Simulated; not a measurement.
# LaYO2F2 (built on the sites of a database entry of LaOF): following an unstable mode

Aim: this structure of LaYO2F2 (built on the sites of a database entry of LaOF) is to be tested for unstable modes, and one is followed downhill.

Program: an electronic-structure code. Level of theory: DFT PBE+D3(BJ), scalar-relativistic, plane waves, PAW. Results are calculated unless marked as measured.

The structure was built from a prototype and need not be the compound's stable phase.

## 1. The starting structure

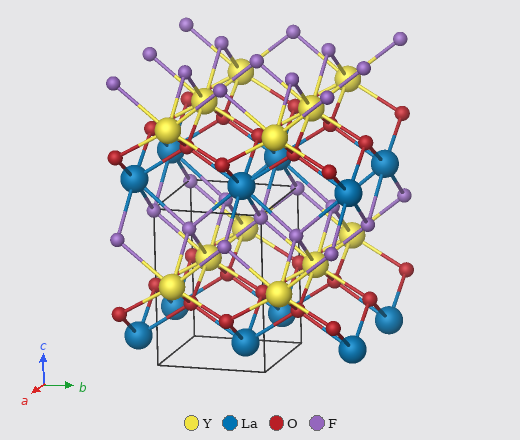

The starting structure, seen slightly off an axis (yttrium yellow, lanthanum blue, oxygen red, fluorine purple). 2×2×2 cells are drawn. Some periodic images of atoms are drawn too.

## 2. Phonons on a q mesh

The cell comes from relaxations at this level that are not shown. Stability and thermal properties need the whole zone. Linear response on a 2×2×2 q mesh gives force constants as far as a supercell of that size would, and the tensors from the zone-centre run are typed in so that the long-range dipole term is interpolated apart.

The input, input.yaml:

```yaml
crystal:
  lattice:
    - [3.9491705737, 0.0, 0.0]
    - [0.0, 3.9491705737, 0.0]
    - [0.0, 0.0, 5.6693653701]
  atoms:
    - { symbol: "Y", position: [0.0, 0.5, 0.7105914178] }
    - { symbol: La, position: [0.5, 0.0, 0.2849359094] }
    - { symbol: O, position: [0.0, 0.0, 0.5133053335] }
    - { symbol: O, position: [0.5, 0.5, 0.5133053335] }
    - { symbol: F, position: [0.0, 0.0, -0.0110689972] }
    - { symbol: F, position: [0.5, 0.5, -0.0110689972] }
kpoints:
  mp_grid: { grid: [6, 6, 4] }
hamiltonian:
  xc: pbe
  dispersion: d3bj
scf:
  occupations: { method: fixed }
output:
  eigenvalues: true
phonons:
  method: dfpt
  qmesh: [2, 2, 2]
  temperatures: { t_max: 1000, t_step: 50 }
  qpath:
    path:
      - [[0.0, 0.0, 0.0], [0.0, 0.5, 0.0], [0.5, 0.5, 0.0], [0.0, 0.0, 0.0], [0.0, 0.0, 0.5], [0.0, 0.5, 0.5], [0.5, 0.5, 0.5], [0.0, 0.0, 0.5]]
      - [[0.0, 0.5, 0.0], [0.0, 0.5, 0.5]]
      - [[0.5, 0.5, 0.0], [0.5, 0.5, 0.5]]
    npoints: 10
  non_analytic_term:
    high_frequency_dielectric_tensor: [[3.6609, 0.0, 0.0], [0.0, 3.6609, 0.0], [0.0, 0.0, 3.2037]]
    born_effective_charges:
      - { species: "Y", tensor: [[3.9775, 0.0, 0.0], [0.0, 3.9775, 0.0], [0.0, 0.0, 3.3499]] }
      - { species: La, tensor: [[4.0833, 0.0, 0.0], [0.0, 4.0833, 0.0], [0.0, 0.0, 3.5638]] }
      - { species: O, tensor: [[-2.8279, 0.0, 0.0], [0.0, -2.6863, 0.0], [0.0, 0.0, -1.7237]] }
      - { species: O, tensor: [[-2.6863, 0.0, 0.0], [0.0, -2.8279, 0.0], [0.0, 0.0, -1.7237]] }
      - { species: F, tensor: [[-1.3125, 0.0, 0.0], [0.0, -1.2342, 0.0], [0.0, 0.0, -1.7331]] }
      - { species: F, tensor: [[-1.2342, 0.0, 0.0], [0.0, -1.3125, 0.0], [0.0, 0.0, -1.7331]] }
    source: "zone-centre run at this cell"
```

The run is started by

```
$ dft run input.yaml --threads 8 --pin off --max-ram 14336MiB --backend cpu --events-out ev --progress --plain --runs-dir out
```

Numbers of over 12 decimals in the logs are rounded to 6 here.

Log:

```text
Warning: phonons: the dynamical matrix that this run interpolates holds no multipole term above the dipole-dipole one, and a site of this crystal is no centre of inversion, so its interpolated transverse optical and acoustic branches and sound speeds can stay off near Gamma, and the density of states and the thermodynamics with them. What a run solves at a wave vector of phonons.qpoints, Gamma apart, where the deck admits one, is free of this, and under fd what a larger phonons.supercell samples
Engine: dft, aarch64-unknown-linux-gnu
Pseudopotentials: kind: paw
Pseudopotential: Y, paw, valence charge 11, recommended cutoff 420 eV (normal), Y.paw
Pseudopotential: La, paw, valence charge 11, recommended cutoff 420 eV (normal), La.paw
Pseudopotential: O, paw, valence charge 6, recommended cutoff 420 eV (normal), O.paw
Pseudopotential: F, paw, valence charge 7, recommended cutoff 420 eV (normal), F.paw
Functional definition: PBE
  parameter kappa = 0.804
  parameter beta = 0.066725
  exchange = pbe_x(kappa = kappa, mu = beta*pi^2/3)
  correlation = pbe_c(beta = beta)
Crystal: 6 atoms, lattice volume = 88.419 Å³
Basis set: ecut = 420 eV, 1739 PW (Γ), exchange–correlation on 60×60×80 points (8 copies of the dense FFT grid, shifted against one another)
Bands: 30, of which v1, the nominal top of the filled ones, is band 24 counted from 1 (23 counted from 0)
Symmetry: 8 space group operations
k-points: 30 of 144 (time reversal used)
Non-local potential: Y, projectors of the file, l = 0: 3, l = 1: 2, l = 2: 2, l = 3: 1
Non-local potential: La, projectors of the file, l = 0: 3, l = 1: 2, l = 2: 2, l = 3: 3
Non-local potential: O, projectors of the file, l = 0: 2, l = 1: 2, l = 2: 1
Non-local potential: F, projectors of the file, l = 0: 2, l = 1: 2, l = 2: 1
PAW form: soft (Blöchl's): semilocal exchange-correlation on the pseudo side does not see the compensation charge
PAW one-centre angular grid: Y, 590 points (default); XC on 64 Gauss nodes
PAW one-centre angular grid: La, 590 points (default); XC on 64 Gauss nodes
PAW one-centre angular grid: O, 110 points (default); XC on 64 Gauss nodes
PAW one-centre angular grid: F, 110 points (default); XC on 64 Gauss nodes
Initial density: superposition of atomic densities (neutral atoms: chi_scale 0, normalization atom), corrected by the library's trained network
Initial wavefunctions: pseudopotential atomic-orbital guess
Functional: x = pbe(κ = 0.804, μ = 0.219515), c = pbe(β = 0.066725)
SCF iter   1: F=—  HF=-12864.026579 eV  |F-HF|=—  |Δ(HF+E_count)|=         —  Δρ=1.61e-3  dr2=1.05e-3  ethr=1.77e-3  ⟨swp⟩=3.9  Hψ=3014  notcnv=0  defer=56
preconditioner: auto → Resta (q_TF=auto, 2.464 Å⁻¹)  ε∞=4.2  [insulator: Δε(μ)=4.448 eV  Ē_g=14.732 eV  n_scr=20 (ndim 8)  ℏωp=26.2 eV  f_vac=0.071  ε∞_Penn≈4.2]
SCF iter   2: F=—  HF=-12864.027821 eV  |F-HF|=—  |Δ(HF+E_count)|=   1.24e-3  Δρ=8.81e-4  dr2=3.02e-4  ethr=2.19e-6  ⟨swp⟩=3.0  Hψ=2197  notcnv=0  defer=120
SCF iter   3: F=—  HF=-12864.028347 eV  |F-HF|=—  |Δ(HF+E_count)|=   5.26e-4  Δρ=4.28e-4  dr2=1.27e-4  ethr=6.30e-7  ⟨swp⟩=2.0  Hψ=1519  notcnv=0  defer=120
SCF iter   4: F=—  HF=-12864.028348 eV  |F-HF|=—  |Δ(HF+E_count)|=   9.65e-7  Δρ=7.39e-5  dr2=4.84e-6  ethr=2.65e-7  ⟨swp⟩=2.0  Hψ=1397  notcnv=0  defer=65
SCF iter   5: F=—  HF=-12864.028352 eV  |F-HF|=—  |Δ(HF+E_count)|=   3.70e-6  Δρ=3.66e-5  dr2=9.05e-7  ethr=1.01e-8  ⟨swp⟩=2.1  Hψ=1458  notcnv=0  defer=43
SCF iter   6: F=—  HF=-12864.028349 eV  |F-HF|=—  |Δ(HF+E_count)|=   2.50e-6  Δρ=1.29e-5  dr2=1.41e-7  ethr=1.88e-9  ⟨swp⟩=2.0  Hψ=1497  notcnv=0  defer=43
SCF iter   7: F=—  HF=-12864.028349 eV  |F-HF|=—  |Δ(HF+E_count)|=   8.78e-8  Δρ=5.42e-6  dr2=2.84e-8  ethr=2.94e-10  ⟨swp⟩=2.0  Hψ=1499  notcnv=0  defer=43
SCF iter   8: F=—  HF=-12864.028349 eV  |F-HF|=—  |Δ(HF+E_count)|=   4.75e-8  Δρ=1.18e-6  dr2=2.05e-9  ethr=5.93e-11  ⟨swp⟩=2.2  Hψ=1396  notcnv=0  defer=43
SCF iter   9: F=—  HF=-12864.028349 eV  |F-HF|=—  |Δ(HF+E_count)|=   6.52e-9  Δρ=2.48e-7  dr2=6.86e-11  ethr=4.26e-12  ⟨swp⟩=2.0  Hψ=1448  notcnv=0  defer=43
SCF iter  10: F=-12864.028349 eV  HF=-12864.028349 eV  |F-HF|=7.28e-12  |Δ(HF+E_count)|=  3.04e-10  Δρ=4.14e-8  dr2=1.71e-12  ethr=1.00e-12  ⟨swp⟩=12.5  Hψ=5596  notcnv=0
SCF 1 converged in 10 iterations: F = -12864.028349 eV  dr2 = 1.71e-12
  greatest PAW one-centre occupation: 0.993 electrons in one spin orbital (limit 2), on the Y atom at site 0 (counted from 0), in its partial waves of l = 0
NSCF: frozen V_eff on 30 k-points
NSCF: frozen V_eff on 48 k-points
DFPT response loops at q = (0, 0, 0) (fractional): preconditioner auto → none (the input reference at scf.mixing.eps_inf says where Resta's filter doesn't serve); β = 0.50; Broyden in place of MSR1
NSCF: frozen V_eff on 96 k-points
DFPT response loops at q = (0, 0, -0.5) (fractional): preconditioner auto → Resta (q_TF=auto, 2.464 Å⁻¹)  ε∞=3.7 (no band partly filled); β = 1.00, the filter's whole step (`scf.mixing.beta` (0.50) is not read by the response loops at its default; to damp them type it under 1.00, their step now; it binds the ground state too); Broyden in place of MSR1
NSCF: frozen V_eff on 96 k-points
DFPT response loops at q = (0, -0.5, 0) (fractional): mixed as the last ones told, above
NSCF: frozen V_eff on 96 k-points
DFPT response loops at q = (0, -0.5, -0.5) (fractional): mixed as the last ones told, above
NSCF: frozen V_eff on 96 k-points
DFPT response loops at q = (-0.5, -0.5, 0) (fractional): preconditioner auto → none (the input reference at scf.mixing.eps_inf says where Resta's filter doesn't serve); β = 0.50; Broyden in place of MSR1
NSCF: frozen V_eff on 96 k-points
DFPT response loops at q = (-0.5, -0.5, -0.5) (fractional): mixed as the last ones told, above
SCF converged after 10 iterations
Free energy (F): -12864.028349 eV
Harris-Foulkes:  -12864.028349 eV  (|F-HF|=7.28e-12)
Internal energy: -12864.028349 eV  (E = F + TS)
E sigma→0 (E₀):  -12864.028349 eV
Fermi energy:    8.173165 eV
--- Per-component energies (eV) ---
  E_band       = -154.513098
  E_kinetic    = 1265.895203
  E_local      = -2652.376289  (includes V_loc(G=0)·N_el)
  E_nonlocal   = 388.489479
  E_hartree    = 955.055981
  E_xc         = -624.440514
  E_vxc        = -745.431684  (∫ρ·V_xc dr)
  E_paw        = -8959.648792  (= ΣΔE_a)
  E_vpaw       = -321.210758  (= ΣTr[D̂ρ^β])
  E_aug_tail   = 0.009005  (compensation charges beyond the density's cutoff)
  E_ewald      = -3235.836695
  E_disp       = -1.175727  (pairwise vdW)
  E_smearing   = -0.000000  (= −TS)
  E_closure    = 0.000000  (closes the sum)
  Σ components = -12864.028349   (vs F -12864.028349, Δ=0.00e0)
--- Band table (eV; the first three rows and the last of 30) ---
  k-point 0: bands = [... 20 lower, 6.7329, 7.0718, 7.8798, 7.8798, 12.7986, 13.5582, 13.7526, 13.7942, ... 2 higher]
  k-point 1: bands = [... 20 lower, 6.3544, 6.7037, 7.9427, 7.9427, 13.0442, 13.5090, 13.7883, 13.7883, ... 2 higher]
  k-point 2: bands = [... 20 lower, 6.3257, 6.3257, 8.0021, 8.0021, 13.2789, 13.4725, 13.7827, 13.7827, ... 2 higher]
  k-point 29: bands = [... 20 lower, 7.6476, 7.7187, 7.7187, 7.7897, 12.9802, 13.2482, 13.6733, 13.6733, ... 2 higher]
--- Phonons (Γ-DFPT): 10 representative perturbations + reference (Σ response iterations 33) ---
  ASR residual: 1.017e-4 → 0.000e0 eV/Å²; symmetrization residual: 5.561e-6 eV/Å²
  pairwise dispersion correction: d3bj (s6 = 1.0, s8 = 0.7875, a1 = 0.4289, a2_bohr = 4.4407), with the weights of each atom's references fixed at the reference crystal's, and the forces and stress that the weights' published response gives there kept as a pressure on the atom's counted neighbours (hamiltonian.dispersion)
  ASR residual per site (eV/Å²): 4.44e-6 2.86e-6 1.02e-4 1.02e-4 6.48e-5 6.48e-5
  Γ frequencies (cm⁻¹): 0.00 0.00 0.00 111.57 111.57 143.37 143.37 152.68 234.29 252.80 281.73 281.73 308.91 308.91 381.49 473.17 473.17 510.21
--- Phonons (arbitrary-q DFPT): 6 irreducible q on the 2×2×2 mesh ---
  q = [0.0000, 0.0000, 0.0000] (star 1, of the zone-centre solve; hermiticity 6.21e-7, symmetrization 2.29e-13): -0.00 -0.00 0.00 111.57 111.57 143.37 143.37 152.68 234.29 252.80 281.73 281.73 308.91 308.91 381.49 473.17 473.17 510.21
  q = [0.0000, 0.0000, -0.5000] (star 1, 10 solved perturbations in 444 linear systems a pass and spin channel, the states on 48 of 144 k-point pairs; hermiticity 4.06e-7, symmetrization 1.31e-13): 39.79 39.79 107.62 107.62 137.58 137.58 143.24 203.53 240.24 270.27 270.27 318.56 318.56 349.17 399.35 473.56 473.56 561.87
  q = [0.0000, -0.5000, 0.0000] (star 2, 18 solved perturbations on 48 of 144 k-point pairs; hermiticity 4.35e-7, symmetrization 4.36e-14): 102.49 104.13 117.44 125.44 186.81 190.29 204.08 207.83 212.81 234.56 246.41 263.72 391.86 401.22 409.62 409.73 509.01 525.95
  q = [0.0000, -0.5000, -0.5000] (star 2, 18 solved perturbations on 48 of 144 k-point pairs; hermiticity 5.03e-7, symmetrization 1.10e-13): 95.56 101.50 113.03 118.61 179.15 183.53 206.67 228.49 243.48 261.83 269.55 282.66 392.70 394.40 398.41 411.19 498.44 509.69
  q = [-0.5000, -0.5000, 0.0000] (star 1, 10 solved perturbations in 444 linear systems a pass and spin channel, the states on 48 of 144 k-point pairs; hermiticity 4.86e-7, symmetrization 1.39e-13): -95.76 121.26 121.26 132.61 146.54 165.92 211.34 211.34 253.84 253.84 254.08 281.27 291.96 310.71 373.35 373.35 562.74 573.37
  q = [-0.5000, -0.5000, -0.5000] (star 1, 10 solved perturbations in 444 linear systems a pass and spin channel, the states on 48 of 144 k-point pairs; hermiticity 5.23e-7, symmetrization 1.75e-13): -87.30 136.17 156.52 164.03 164.03 165.79 216.93 216.93 251.65 253.84 253.84 287.63 289.56 319.32 356.13 356.13 560.08 569.55
  sum rule: each row above includes the acoustic sum rule's correction from the zone centre's row sums; it moved no ω² by more than (1.31 cm⁻¹)²
  mesh force constants: q→R imaginary residual 0.00e0; ASR residual 1.017e-4 → 0.000e0 eV/Å²; symmetrization residual 1.243e-14 eV/Å²
  interpolated dispersion: 94 rows × 18 modes
  density of states and harmonic sums: on the 16×16×12 q-mesh, interpolated from the force constants of a 2×2×2 supercell (with the dipole–dipole term of supplied tensors)
  largest difference from the sums on the solved wave vectors: F 9.61e-2 eV, S 1.39e-4 and C_V 4.24e-5 eV/K
  zero-point energy: 0.295083 eV/cell   skipped modes (ω ≤ 0): 54, of them read as no rigid motion or as one in doubt: 51 (1.276e-1 modes/cell left out, lowest -95.76 cm⁻¹)   left out of the sums: 7.14e-3 of the cell's modes: C_V's classical limit lies that fraction below 3 k_B per atom; for a crystal, a wire or a layer, F and S can be off by more, and a phonons.interpolated_qmesh denser along its periods is the remedy for the sampling
```

Elapsed: 2.2 min, on 8 threads of Arm Neoverse V2, shared host; peak memory 0.86 GiB.

The column dr2 measures how far the density is from self-consistency, as an energy; F and HF (Harris–Foulkes) agree once it is small.

Numbers from this step:

- gap on the k-mesh: 4.465 eV
- volume per atom: 14.74 Å³
- sum-rule residual before enforcement: 1.02e-4 eV/Å²
- lowest frequency on the path: -95.76 cm⁻¹
- point group: 4mm
- highest frequency on the path or at a solved wavevector: 573.4 cm⁻¹
- highest optical mode at the zone centre (no LO-TO term): 510.2 cm⁻¹
- lowest optical zone-centre mode: 111.6 cm⁻¹
- lowest mode on the q mesh (acoustic modes at Γ apart): -95.76 cm⁻¹

Frequencies (cm⁻¹) solved at each irreducible wavevector; negative means imaginary. Frequencies by wavevector, by row:

```
q in reciprocal lattice units  star  mode 1  mode 2  mode 3  mode 4  mode 16  mode 17  mode 18
                        0 0 0     1       0       0       0   111.6    473.2    473.2    510.2
                     0 0 -0.5     1    39.8    39.8   107.6   107.6    473.6    473.6    561.9
                     0 -0.5 0     2   102.5   104.1   117.4   125.4    409.7      509      526
                  0 -0.5 -0.5     2    95.6   101.5     113   118.6    411.2    498.4    509.7
                  -0.5 -0.5 0     1   -95.8   121.3   121.3   132.6    373.4    562.7    573.4
               -0.5 -0.5 -0.5     1   -87.3   136.2   156.5     164    356.1    560.1    569.5
```

Interpolated from a 2×2×2 q mesh, rough between the solved points, with the LO-TO term (at Γ the limit along the path; where Γ stands inside the path, tables give the limit on arrival). The phonon branches at the labelled points (cm⁻¹):

```
    point  branch 1  branch 2  branch 3  branch 4  branch 15  branch 16  branch 17  branch 18
        Γ         0         0         0       112        471        473        510        552
        X       102       104       117       125        410        410        509        526
        M       -96       121       121       133        373        373        563        573
        Γ         0         0         0       112        471        473        510        552
        Z        40        40       108       108        399        474        474        562
        R        96       102       113       119        398        411        498        510
        A       -87       136       156       164        356        356        560        570
        Z        40        40       108       108        399        474        474        562
jump to X       102       104       117       125        410        410        509        526
        R        96       102       113       119        398        411        498        510
jump to M       -96       121       121       133        373        373        563        573
        A       -87       136       156       164        356        356        560        570
```

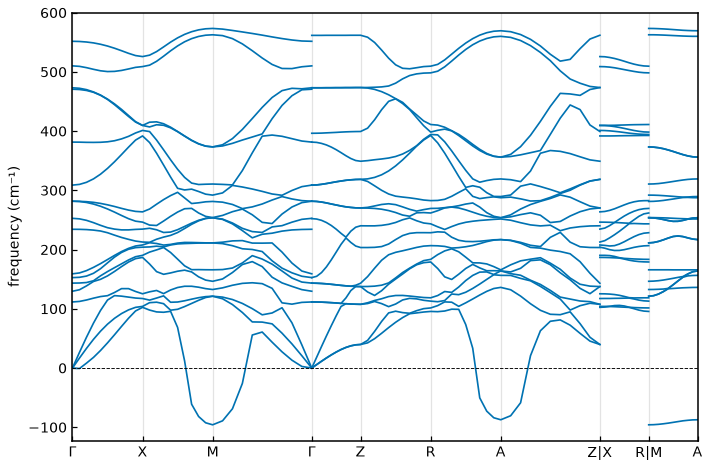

Phonon branches along the path.

Symmetry leaves 6 wavevectors to solve. The lowest mode among them, the acoustic zeros apart, lies at q = (-0.5, -0.5, 0) and is imaginary, 95.8i cm⁻¹, so the energy falls along it.

## 3. The mode frozen in, largest atomic shift 0 Å

The mode followed lies at q = (-0.5, -0.5, 0) with frequency 95.8i cm⁻¹, the softest among the wavevectors solved. At small amplitude the distorted cell has space group no. 100 by a symmetry search on the positions. The undistorted cell that holds it gives the zero of energy on the same k mesh.

System of this step: LaYO2F2 (built on the sites of a database entry of LaOF). The structure is tetragonal, space group P4mm (No. 99). Conventional cell: a = 3.949 Å, b = 3.949 Å, c = 5.669 Å, α = 90.00°, β = 90.00°, γ = 90.00°. Nearest to Y lie 4 O at 2.27 Å and 4 F at 2.53 Å. La has 4 O at 2.36 Å and 4 F at 2.59 Å nearest. Nearest to O lie 2 Y at 2.27 Å and 2 La at 2.36 Å. Nearest to F lie 2 Y at 2.53 Å and 2 La at 2.59 Å. Farther neighbours and most contacts between anions are not listed.

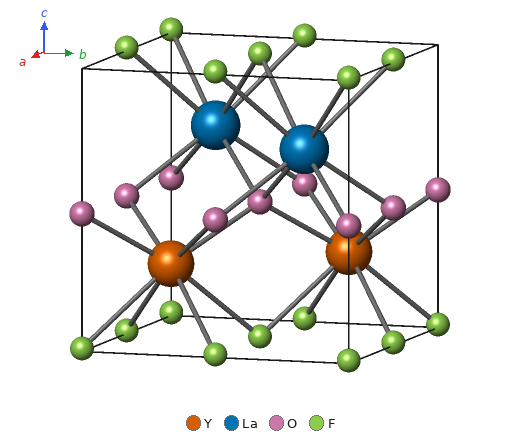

The cell of this step (yttrium orange, lanthanum blue, oxygen pink, fluorine green). Bonds to atoms that aren't drawn are left out. Some periodic images of atoms are drawn too.

The input, input.yaml:

```yaml
crystal:
  lattice:
    - [-3.9491705737, -3.9491705737, 0.0]
    - [-3.9491705737, 3.9491705737, 0.0]
    - [0.0, 0.0, -5.6693653701]
  atoms:
    - { symbol: "Y", position: [0.75, 0.25, 0.2894085822] }
    - { symbol: "Y", position: [0.25, 0.75, 0.2894085822] }
    - { symbol: La, position: [0.25, 0.25, 0.7150640906] }
    - { symbol: La, position: [0.75, 0.75, 0.7150640906] }
    - { symbol: O, position: [0.5, 0.5, 0.4866946665] }
    - { symbol: O, position: [1.0, 1.0, 0.4866946665] }
    - { symbol: O, position: [0.0, 0.5, 0.4866946665] }
    - { symbol: O, position: [0.5, 0.0, 0.4866946665] }
    - { symbol: F, position: [0.0, 0.0, 0.0110689972] }
    - { symbol: F, position: [0.5, 0.5, 0.0110689972] }
    - { symbol: F, position: [0.0, 0.5, 0.0110689972] }
    - { symbol: F, position: [0.5, 0.0, 0.0110689972] }
kpoints:
  mp_grid: { grid: [4, 4, 4] }
hamiltonian:
  xc: pbe
  dispersion: d3bj
scf:
  occupations: { method: gaussian, width: 0.02 }
output:
  forces: true
  stress: true
  eigenvalues: true
```

Log:

```text
[...]
Crystal: 12 atoms, lattice volume = 176.838 Å³
Basis set: ecut = 420 eV, 3431 PW (Γ), exchange–correlation on 80×80×80 points (8 copies of the dense FFT grid, shifted against one another)
Bands: 60, of which v1, the nominal top of the filled ones, is band 48 counted from 1 (47 counted from 0)
Symmetry: 16 space group operations
[...]
k-point 0: bands = [... 44 lower, 7.7052, 7.8021, 7.8797, 7.8797, 12.6377, 12.7984, 13.5133, 13.5581, ... 3 higher]
  k-point 1: bands = [... 44 lower, 7.7119, 7.7958, 7.9426, 7.9426, 12.7930, 13.0440, 13.3537, 13.5090, ... 3 higher]
  k-point 2: bands = [... 44 lower, 7.7187, 7.7896, 8.0020, 8.0020, 12.9800, 13.2481, 13.2788, 13.4724, ... 3 higher]
  k-point 17: bands = [... 44 lower, 7.3200, 7.3200, 7.7354, 7.7354, 13.3241, 13.3241, 13.6574, 13.6574, ... 3 higher]
[key lines of the parts left out:]
SCF converged after 7 iterations
Free energy (F): -25728.056255 eV
Fermi energy:    10.419305 eV
P = ⅓ Tr σ = -0.0002 GPa (-0.002 kbar)
```

It took 2.1 s on 8 threads; peak memory 0.76 GiB.

This step gave:

```yaml
pressure: -2.01e-4 GPa
gap_on_the_k_mesh: 4.437 eV
energy_from_the_undistorted_cell: 0 meV/atom
```

At this level the gap is 4.44 eV on the k-mesh of the self-consistent run, which can miss the band edges.

(Continued in part 2 of 3.)

[Logs are printed without paths, hosts, clocks, repeated set-up lines and the standing remarks that a program may print on its own settings, such as how far it seeks lower states.]

[Hosts, paths, dates, database ids (printed as entryN), source tags and the programs' standing remarks are cut or masked in the printed files.]
